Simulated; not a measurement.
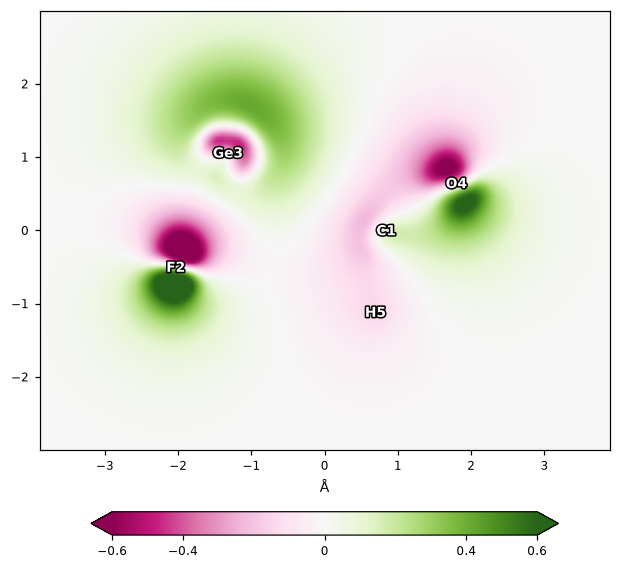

CHFGeO (charge +1, doublet). One frontier orbital on the molecular plane (values in Å⁻³ᐟ²; the overall sign is arbitrary).

Geometry: PBE0-D3(BJ)/def2-SVP.

The calculation used an electronic-structure code, isolated molecule in a Gaussian basis; Kohn-Sham density functional theory, functional PBE0.

```xyz
5

C    -1.4517    0.3570   -0.4634
F     0.2544    0.8579    1.8424
Ge    0.7892    0.1395    0.3794
O    -1.7040   -0.0042   -1.5337
H    -2.0948    0.8290    0.3291
```

**Which orbital is it: HOMO (β) or LUMO (β)?**

The HOMO (β), at −15.95 eV. It lies mainly on Ge3 (about 55 %), F2 (about 20 %) and O4 (about 15 %); it is symmetric in the molecular plane (an in-plane orbital: σ, lone-pair or in-plane π type).

Cost: the run behind this (5 atoms in its input) took 30 s (wall time) on one thread of Intel Xeon at 2.5 GHz (Skylake/Cascade Lake). The host was shared, so the time is rough. The program was a development build.
